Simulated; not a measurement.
**Run report: BeSnC, single-point calculation**

System: BeSnC (P4/mmm, 6 atoms in the cell).
Method: DFT, PBE, plane waves, PAW, no spin polarisation.

The structure was made by swapping elements on the sites of another compound; it need not be a known phase. Some settings of this run were made unusual or wrong on purpose. Figures and captions count atoms from 1; the log counts them from 0 in places.

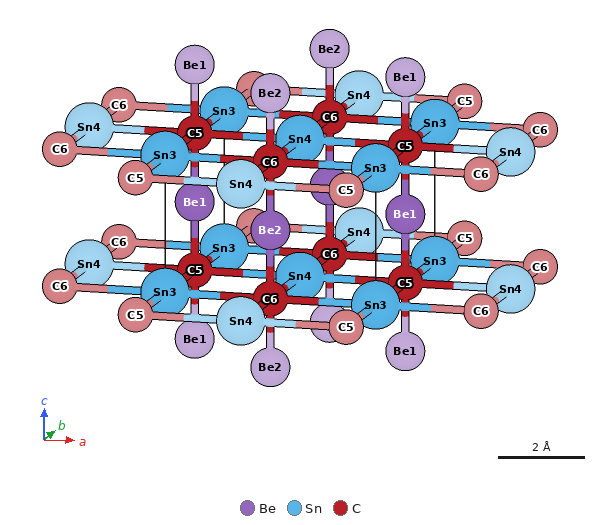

**Figure 1.** The structure as given in the input (ball-and-stick view of the cell of the calculation, seen slightly off an axis; neighbours outside the cell are drawn fainter; atoms are numbered from 1 in the order of the input). An atom can appear more than once, as a periodic image.

**Input**
```yaml
crystal:
  lattice:
    - [5.1445210862, 0.0, 0.0]
    - [0.0, 5.1445210862, 0.0]
    - [0.0, 0.0, 3.2958116299]
  atoms:
    - { symbol: Be, position: [0.0, 0.5, 0.5000094081] }
    - { symbol: Be, position: [0.5, 0.0, 0.4999905919] }
    - { symbol: Sn, position: [0.0, 0.0, 0.0] }
    - { symbol: Sn, position: [0.5, 0.5, 0.0] }
    - { symbol: C, position: [0.0, 0.5, 6.7598e-06] }
    - { symbol: C, position: [0.5, 0.0, 0.9999932402] }
basis:
  ecutwfc: 420
kpoints:
  mp_grid: { grid: [1, 1, 1] }
hamiltonian:
  xc: pbe
scf:
  occupations: { method: gaussian, width: 0.1 }
  max_iter: 75
output:
  forces: true
  eigenvalues: true
  stress: true
```

Launch command:
```bash
dft run input.yaml --threads 1 --pin off --max-ram 2560MiB --backend cpu --events-out ev --progress --plain --runs-dir out
```

**What the program printed**
```
Warning: the atoms were moved onto the symmetric positions of the space group found under crystal.symmetry.tolerance 1.0e-5 (fractional; no operation is sought that the atoms, as they stand in a round, miss by more than twice it, and no atom is moved by as much as it), and the run uses the moved positions. Before a round's move an operation carried an atom to 6.20e-5 Å from where it should land, the largest such distance. Atom 0 (counting from 0) moved farthest, by 3.10e-5 Å; the longest move in fractions of the cell, of whichever atom, is 0.94 of the tolerance, in 1 round. To run the atoms as typed, lower crystal.symmetry.tolerance until the operations that they miss are no longer found, or set crystal.symmetry.detect: false (a key that needs symmetry detection or time reversal refuses this as the deck is read). The positions used, in the order of the run's atom list: position: [0.0, 0.5, 0.5]; position: [0.5, 0.0, 0.5]; position: [0.0, 0.0, 0.0]; position: [0.5, 0.5, 0.0]; position: [0.0, 0.5, 2.6667985311354392e-17]; position: [0.5, 0.0, 1.0];
Engine: dft, aarch64-unknown-linux-gnu
Pseudopotentials: kind: paw
Pseudopotential: Be, paw, valence charge 2, recommended cutoff 420 eV (normal), Be.paw
Pseudopotential: Sn, paw, valence charge 14, recommended cutoff 420 eV (normal), Sn.paw
Pseudopotential: C, paw, valence charge 4, recommended cutoff 420 eV (normal), C.paw
Functional definition: PBE
  parameter kappa = 0.804
  parameter beta = 0.06672455060314922
  exchange = pbe_x(kappa = kappa, mu = beta*pi^2/3)
  correlation = pbe_c(beta = beta)
Crystal: 6 atoms, lattice volume = 87.227 Å³
Basis set: ecut = 420 eV, 1683 PW (Γ), exchange–correlation on 72×72×48 points (8 copies of the dense FFT grid, shifted against one another)
Bands: 26, of which v1, the nominal top of the filled ones, is band 20 counted from 1 (19 counted from 0)
Symmetry: 32 space group operations
Space group: P4/mmm (ITA 123), of the structure as read, at distance tolerance 4.4e-5 Å
k-points: 1
Non-local potential: Be, projectors of the file, l = 0: 2, l = 1: 2, l = 2: 1
Non-local potential: Sn, projectors of the file, l = 0: 2, l = 1: 2, l = 2: 2, l = 3: 2
Non-local potential: C, projectors of the file, l = 0: 2, l = 1: 2, l = 2: 1
PAW form: soft (Blöchl's): semilocal exchange-correlation on the pseudo side does not see the compensation charge
PAW one-centre angular grid: Be, 110 points (default); XC on 64 Gauss nodes
PAW one-centre angular grid: Sn, 590 points (default); XC on 64 Gauss nodes
PAW one-centre angular grid: C, 110 points (default); XC on 64 Gauss nodes
Initial density: superposition of atomic densities (neutral atoms: chi_scale 0, normalization atom), corrected by the library's trained network
Initial wavefunctions: pseudopotential atomic-orbital guess
Functional: x = pbe(κ = 0.804, μ = 0.2195149727645171), c = pbe(β = 0.06672455060314922)
SCF iter   1: F=—  HF=-12742.675838 eV  |F-HF|=—  |Δ(HF+E_count)|=         —  Δρ=2.66e-2  dr2=7.60e-1  ethr=1.77e-3  ⟨swp⟩=6.0  Hψ=123  notcnv=0
preconditioner: auto → Resta (q_TF=auto, 2.396 Å⁻¹)  ε∞=2.7  [insulator: Δε(μ)=7.447 eV  Ē_g=19.193 eV  σ=0.100 eV  W_gap=1.00  n_scr=18 (ndim 8)  ℏωp=25.1 eV  f_vac=0.000  D(μ)=0.00/eV (n_scr^D=0)  ε∞_Penn≈2.7]
SCF iter   2: F=—  HF=-12742.448197 eV  |F-HF|=—  |Δ(HF+E_count)|=   2.28e-1  Δρ=1.35e-2  dr2=1.36e-1  ethr=1.77e-3  ⟨swp⟩=2.0  Hψ=44  notcnv=0
SCF iter   3: F=—  HF=-12742.401107 eV  |F-HF|=—  |Δ(HF+E_count)|=   4.71e-2  Δρ=2.93e-3  dr2=9.19e-3  ethr=3.41e-4  ⟨swp⟩=2.0  Hψ=39  notcnv=0  defer=1
SCF iter   4: F=—  HF=-12742.398793 eV  |F-HF|=—  |Δ(HF+E_count)|=   2.31e-3  Δρ=5.62e-4  dr2=2.92e-4  ethr=2.30e-5  ⟨swp⟩=2.0  Hψ=41  notcnv=0
automatic band count: iteration 4 solves 25 bands in place of 26: the levels show a gap, and the empty bands left out lie too high to hold charge; the band table lists the bands solved (type scf.n_extra_bands for more)
SCF iter   5: F=—  HF=-12742.398834 eV  |F-HF|=—  |Δ(HF+E_count)|=   4.05e-5  Δρ=6.39e-5  dr2=4.07e-6  ethr=7.29e-7  ⟨swp⟩=2.0  Hψ=33  notcnv=0
automatic band count: iteration 5 solves 24 bands in place of 25: the levels show a gap, and the empty bands left out lie too high to hold charge; the band table lists the bands solved (type scf.n_extra_bands for more)
SCF iter   6: F=—  HF=-12742.398863 eV  |F-HF|=—  |Δ(HF+E_count)|=   2.90e-5  Δρ=1.19e-5  dr2=1.02e-7  ethr=2.50e-10  ⟨swp⟩=6.0  Hψ=138  notcnv=0
SCF iter   7: F=-12742.398863 eV  HF=-12742.398863 eV  |F-HF|=1.24e-9  |Δ(HF+E_count)|=   6.10e-8  Δρ=1.51e-6  dr2=1.60e-9  ethr=2.50e-10  ⟨swp⟩=4.0  Hψ=76  notcnv=0
SCF 1 converged in 7 iterations: F = -12742.398863 eV  dr2 = 1.60e-9
  greatest PAW one-centre occupation: 0.992 electrons in one spin orbital (limit 2), on the Sn atom at site 3 (counted from 0), in its partial waves of l = 2
SCF converged after 7 iterations
Free energy (F): -12742.398863 eV
Harris-Foulkes:  -12742.398863 eV  (|F-HF|=1.24e-9)
Internal energy: -12742.398863 eV  (E = F + TS)
E sigma→0 (E₀):  -12742.398863 eV
Fermi energy:    10.586992 eV
--- Per-component energies (eV) ---
  E_band       = -165.611534
  E_kinetic    = 580.159867
  E_local      = -2027.978585  (includes V_loc(G=0)·N_el)
  E_nonlocal   = -3.323646
  E_hartree    = 1179.666350
  E_xc         = -901.205011
  E_vxc        = -352.904507  (∫ρ·V_xc dr)
  E_paw        = -8586.111229  (= ΣΔE_a)
  E_vpaw       = -720.897949  (= ΣTr[D̂ρ^β])
  E_aug_tail   = 0.000009  (compensation charges beyond the density's cutoff)
  E_ewald      = -2983.606619
  E_smearing   = -0.000000  (= −TS)
  E_closure    = -0.000000  (closes the sum)
  Σ components = -12742.398863   (vs F -12742.398863, Δ=0.00e0)
--- Forces (eV/Å), atoms counted from 1 ---
  atom   1  Be    -0.00000000    -0.00000000    -0.00000000
  atom   2  Be    -0.00000000    -0.00000000    -0.00000000
  atom   3  Sn     0.00000000    -0.00000000     0.00000000
  atom   4  Sn     0.00000000    -0.00000000     0.00000000
  atom   5  C     -0.00000000     0.00000000    -0.00000000
  atom   6  C     -0.00000000    -0.00000000    -0.00000000
  max |Σ_I F_I| component: 2.08e-24 eV/Å
--- Stress (GPa, compression-positive) ---
       11.562970       0.000000      -0.000000
        0.000000      11.562970      -0.000000
       -0.000000      -0.000000     -72.698132
  P = ⅓ Tr σ = -16.5241 GPa (-165.241 kbar)
--- Band table (eV) ---
  k-point 0: bands = ["-12.4785", "-12.4354", "-12.2717", "-12.2717", "-12.2552", "-12.2552", "-12.2077", "-12.2066", "-12.1185", "-12.0990", "-3.1111", "0.0544", "2.6318", "3.8201", "3.8201", "5.3185", "6.5419", "6.7729", "6.7729", "7.1721", "14.0019", "14.3565", "15.4410", "15.4410"]
```

**What the run reported**

```json
{"quantity": "outcome", "value": "converged"}
{"quantity": "space group (tolerance 0.01 Å)", "value": "P4/mmm (123)"}
{"quantity": "electrons treated", "value": "40"}
{"quantity": "free energy", "value": "−12742.3989 eV"}
{"quantity": "Fermi energy", "value": "10.587 eV"}
{"quantity": "gap on the k-point mesh", "value": "6.83 eV"}
{"quantity": "pressure", "value": "−16.52 GPa"}
{"quantity": "largest force (length of the vector)", "value": "under 0.001 eV/Å"}
{"quantity": "hardware", "value": "1 thread of Arm Neoverse V1, 24 GiB of memory available, shared host"}
{"quantity": "wall time", "value": "0.78 s"}
{"quantity": "peak memory", "value": "0.27 GiB"}
```

**What went wrong**

This input holds a deliberate fault: one k-point for a small cell (`kpoints.mp_grid.grid`). One point cannot sample the zone of a small cell. The run converged all the same; its numbers are those of the faulty input and shouldn't be used. Warnings of the run: the structure was made exactly symmetric. So coarse a mesh can miss the band edges, so the true gap of this method can be much smaller, or zero.
